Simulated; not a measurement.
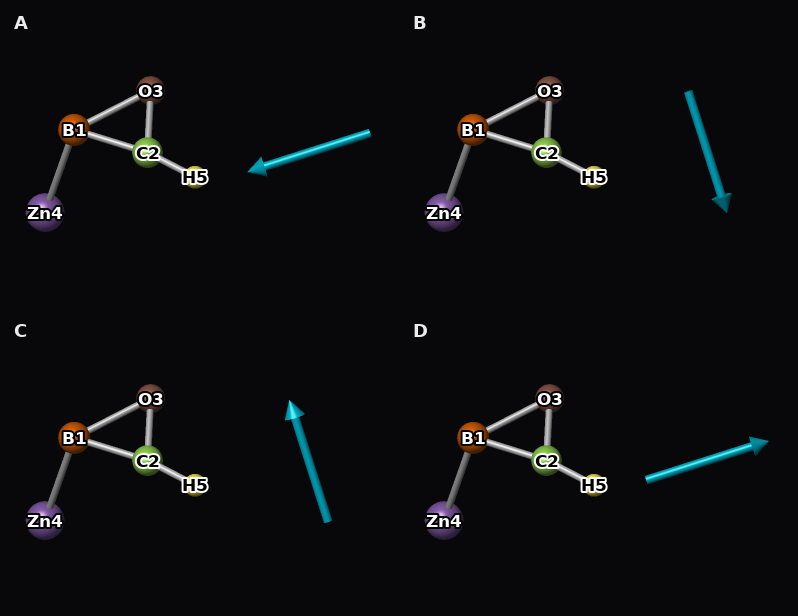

The same molecule four times, each with an arrow. The computed structure is the end point of a PBE-D4/def2-SVP optimisation. No frequency run is at hand to confirm it as a minimum. Properties computed with RKS PBE-D4/def2-SVP.

Question: Which arrow points along the dipole moment, from the negative to the positive end?

Answer: B. The dipole moment is 2.43 D; it points from the side of O3 to the side of Zn4, H5 (the outermost atoms at the two ends).

Timing: the run behind this (5 atoms in its input) needed 20 s of wall time on 2 threads of Arm Neoverse V1. The host was shared with other jobs. The program was a development build.
